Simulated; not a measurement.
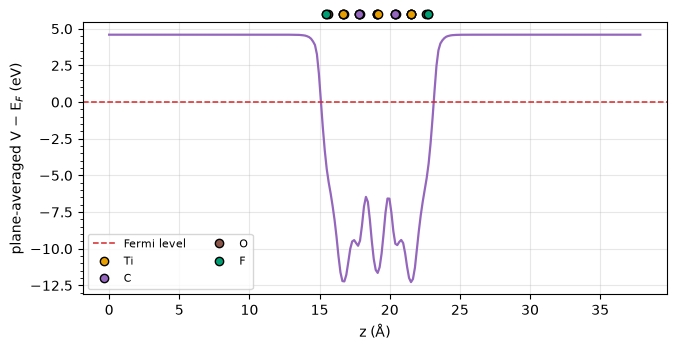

Ti6C4OF2. Plane average of the electrostatic potential energy of an electron across the slab. Circles mark the heights of the atoms.

Computed without spin polarisation.

Computed with DFT PBE, scalar-relativistic, plane waves, PAW.

### How far below the vacuum level is the Fermi level?

The potential is flat in the vacuum, 4.60 eV above the Fermi level; this is the work function, the same on both faces.

### What are the slab's thickness and the vacuum gap?

The outermost nuclei are 7.3 Å apart, in 7 atomic planes; the rest of the cell's height, 30.7 Å, is vacuum.

Time and hardware: the PBE cell relaxation behind this (26 atoms in its input) took 61 s on 8 threads of Intel Xeon 6975P-C (Granite Rapids), with a peak memory of 6.7 GiB. The host was shared, and the program was a development build.
